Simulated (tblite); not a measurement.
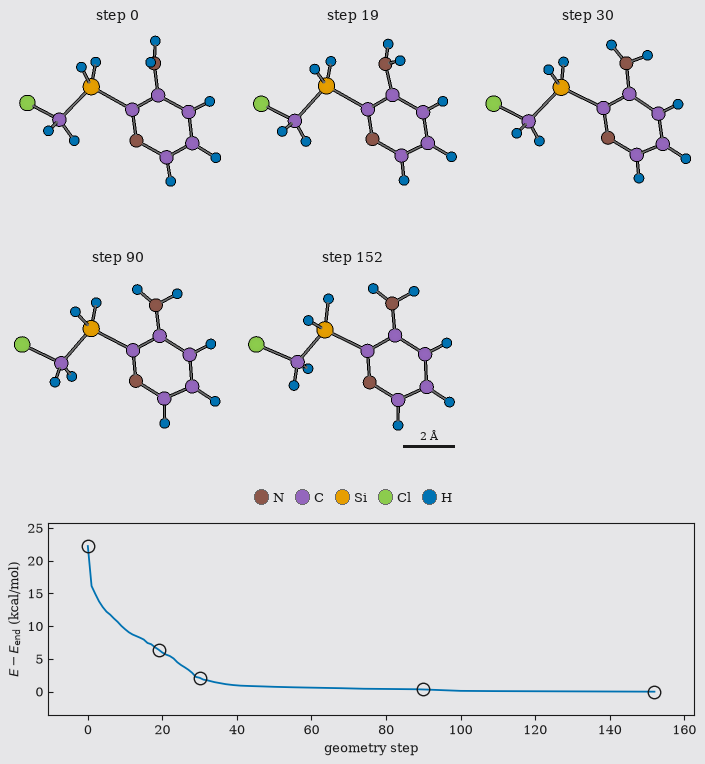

Frames of a relaxation of C₆H₉ClN₂Si, marked on the history of the run. Style: ball-and-stick. Shown at a tilt.

Level of theory: tblite 0.8.0, GFN2-xTB geometry optimisation, gas phase. 

**Describe the path.**

The energy falls by 22.2 kcal/mol in 152 geometry steps. The largest move after the best rigid fit is that of an H atom, 1.49 Å. By element the largest moves are H 1.49 Å, Cl 0.51 Å, C 0.34 Å, N 0.29 Å, Si 0.12 Å. Among the contacts that change: H–N 1.060 → 1.007 Å, C–N 1.360 → 1.318 Å, C–N 1.406 → 1.371 Å, H–N 1.040 → 1.005 Å. Among the angles between lasting bonds that change: Si–C–H 106.2° → 112.6°, Cl–C–H 112.3° → 106.8°, N–C–H 121.2° → 115.8°. Among other motions, torsion angles change about C–Si by about 30°, C–Si by about 25°. From step 0 to 19: an H atom moves most (0.59 Å), energy −15.8 kcal/mol. From step 19 to 30: an H atom moves most (0.61 Å), energy −4.29 kcal/mol. From step 30 to 90: an H atom moves most (0.47 Å), energy −1.79 kcal/mol. From step 90 to 152: an H atom moves most (0.42 Å), energy −0.34 kcal/mol.

Timing: the GFN2-xTB geometry optimisation behind this (19 atoms in its input) took 2.7 s on one thread of Arm Neoverse N1, with a peak memory of 0.18 GiB. The host was shared, so the time is rough.
